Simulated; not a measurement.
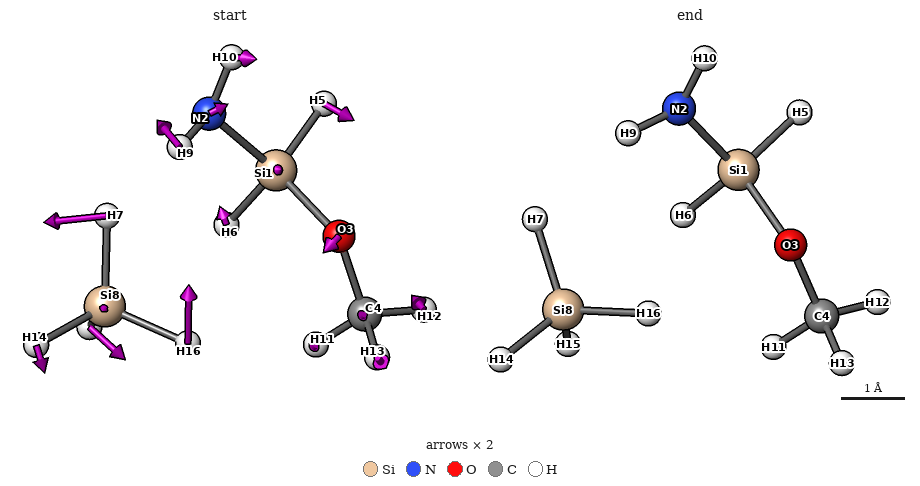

The structure of CH$_{11}$NOSi$_{2}$ before (left) and after (right) a relaxation, at one scale. The purple arrows give the displacements, magnified 2 times.

The picture is a ball-and-stick view, seen face on.

The run was meant to prepare an end point of a later path (reaction) calculation, from a guessed geometry; whether the relaxed structure still is that end point isn't judged here.

Method: RKS LDA/def2-SVP. Set-up: no spin polarisation; force threshold 0.03 eV/Å; at most 50 steps.

What changed between the two?

The largest moves after the best rigid fit, 0.55 Å, are those of H7 and H16. By element the largest moves are H 0.55 Å, O 0.21 Å, N 0.18 Å, C 0.09 Å, Si 0.09 Å. Some distances before and after: Si1–N2 1.774 → 1.704 Å, H7–Si8 1.454 → 1.508 Å, Si1–O3 1.664 → 1.672 Å. Bond angles that change, for instance: Si1–N2–H10 116.3° → 121.0°, Si1–N2–H9 117.2° → 120.6°, O3–Si1–H5 112.7° → 110.1°. After 12 accepted moves (13 points after the start) the energy has fallen by 0.137 eV. Largest force component: 1.3 eV/Å at the start, 0.016 eV/Å at the end. The line search rejected the trial step at point 4 of the run, counted from 0.

Cost: the LDA/def2-SVP relaxation behind this (16 atoms in its input) took 28 s on 4 threads of Arm Neoverse N1, with a peak memory of 0.18 GiB. The command was `dft run input.yaml --threads 4 --pin off --max-ram 5120MiB --backend cpu --events-out ev --progress --plain --runs-dir out`. The host was shared with other jobs. The program was a development build.
